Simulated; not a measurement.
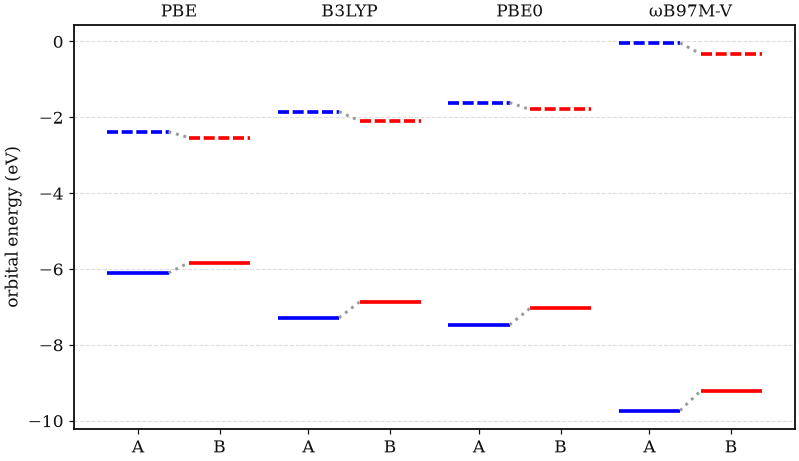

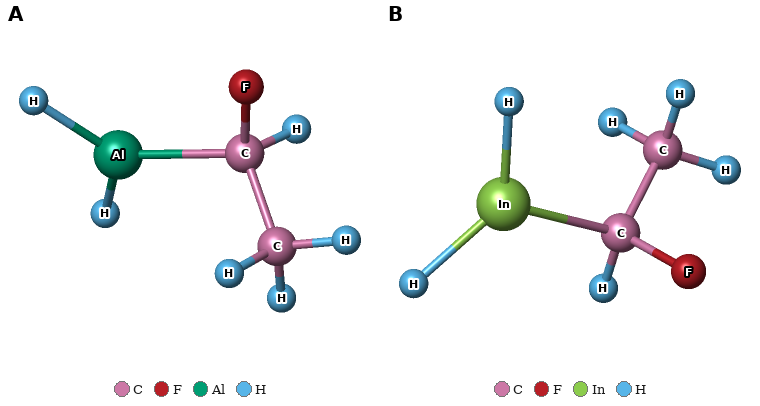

One change: A, C₂H₆AlF (SMILES C[C@H](F)[AlH2]), becomes B, C₂H₆FIn (SMILES C[C@@H](F)[InH2]). AlH₂ on C is replaced by InH₂. HOMO (solid) and LUMO (dashed) computed in def2-TZVPP at PBE0-D4/def2-TZVP geometries, both minima by their frequencies, gas phase.

What does the change do to HOMO and LUMO?

Answer. PBE: the HOMO rises by 0.27 eV, the LUMO falls by 0.15 eV, and the separation goes from 3.72 to 3.29 eV. B3LYP: the HOMO rises by 0.42 eV, the LUMO falls by 0.25 eV, and the separation goes from 5.44 to 4.77 eV. PBE0: the HOMO rises by 0.44 eV, the LUMO falls by 0.18 eV, and the separation goes from 5.86 to 5.24 eV. ωB97M-V: the HOMO rises by 0.52 eV, the LUMO falls by 0.29 eV, and the separation goes from 9.69 to 8.89 eV.

Do the functionals agree on the effect?

Answer. They agree on the direction for both levels; the HOMO shift lies between 0.27 and 0.52 eV and the LUMO shift between −0.29 and −0.15 eV, while the separations themselves differ by up to 6.0 eV between functionals.

Caveats: core potentials past krypton; spin-orbit coupling is left out, and with In it can shift these values.
